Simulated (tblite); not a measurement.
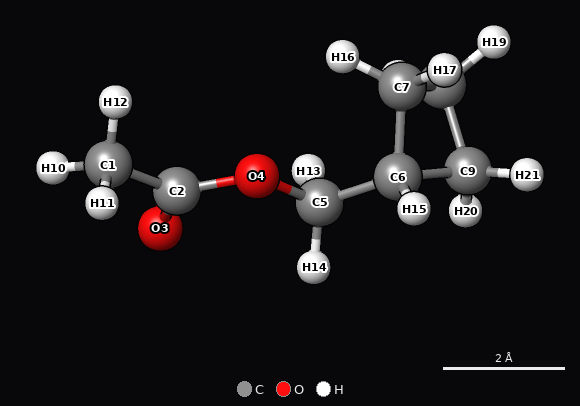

C₇H₁₂O₂, before the relaxation. A ball-and-stick model, seen at a tilt.

All numbers below come from GFN2-xTB geometry optimisation, gas phase (tblite).

```xyz
21

C     3.6236   -0.5800    0.1962
C     2.4107    0.1209   -0.3360
O     2.5191    0.7443   -1.4268
O     1.1862    0.1278    0.3083
C     0.0690    0.8123   -0.2431
C    -1.0834    0.6143    0.6862
C    -1.4136   -0.8479    0.8533
C    -2.4053   -0.6630   -0.2663
C    -2.4463    0.7967    0.1082
H     4.3462   -0.6706   -0.6240
H     4.0922   -0.0261    1.0315
H     3.4014   -1.5976    0.5912
H    -0.1198    0.3174   -1.2275
H     0.3302    1.8598   -0.4523
H    -0.9732    1.1277    1.6889
H    -0.5736   -1.5306    0.6343
H    -1.9198   -1.0318    1.8307
H    -1.9587   -0.8903   -1.2546
H    -3.3773   -1.1853   -0.1014
H    -2.5064    1.4954   -0.7544
H    -3.2100    1.0237    0.9119
```

Predict the outcome.

O3 moves most after the best rigid fit: 1.68 Å. By element the largest moves are O 1.68 Å, H 1.35 Å, C 0.63 Å. Near-neighbour distances that change, for instance: C2–O3 1.261 → 1.203 Å, C2–O4 1.384 → 1.336 Å, C6–C9 1.492 → 1.539 Å, C6–H15 1.132 → 1.092 Å. Among the angles between lasting bonds that change: C1–C2–O4 123.6° → 110.8°, C1–C2–O3 118.0° → 124.8°, O3–C2–O4 118.4° → 124.4°. Among other motions, torsion angles change about O4–C5 by about 85°, C1–C2 by about 70°, C8–C9 by about 40°. After 165 geometry steps the energy has fallen by 0.886 eV.

History of the run:

```
step  E − E(0), eV
   0        0.0000
   1       -0.3336
   2       -0.4708
   3       -0.5406
   4       -0.6259
   5       -0.6562
   6       -0.6791
   7       -0.6977
   8       -0.7135
   9       -0.7268
  10       -0.7374
  18       -0.7857
  26       -0.8028
  34       -0.8135
  43       -0.8282
  51       -0.8315
  59       -0.8357
  67       -0.8419
  75       -0.8484
  83       -0.8521
  92       -0.8538
 100       -0.8547
 108       -0.8560
 116       -0.8612
 124       -0.8707
 132       -0.8765
 141       -0.8839
 149       -0.8855
 157       -0.8857
 165       -0.8859
```

Final geometry:

```xyz
21

C     3.4830   -0.4525    0.4330
C     2.1851   -0.1869   -0.2847
O     1.8128   -0.7701   -1.2684
O     1.5032    0.7928    0.3153
C     0.2294    1.1517   -0.2232
C    -0.9019    0.5007    0.5585
C    -1.1591   -0.9943    0.2912
C    -2.6400   -0.6829    0.0270
C    -2.3209    0.8200    0.0554
H     4.2983   -0.4477   -0.2858
H     3.6487    0.2948    1.2018
H     3.4385   -1.4415    0.8839
H     0.1904    0.8503   -1.2753
H     0.1680    2.2411   -0.1462
H    -0.7695    0.7202    1.6198
H    -0.6326   -1.3588   -0.5881
H    -0.9551   -1.6631    1.1248
H    -3.0388   -1.0606   -0.9115
H    -3.2956   -0.9958    0.8368
H    -2.3214    1.2757   -0.9328
H    -2.9315    1.4238    0.7229
```

The end point in the same view:

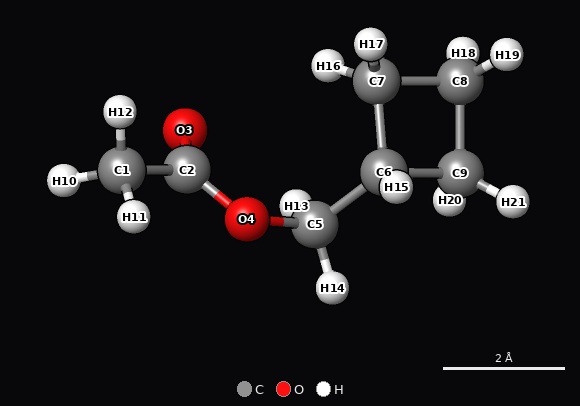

Cost: the GFN2-xTB geometry optimisation behind this (21 atoms in its input) needed 0.93 s of wall time on one thread of Arm Neoverse V2, with a peak memory of 0.18 GiB. The host was shared, so the time is rough.
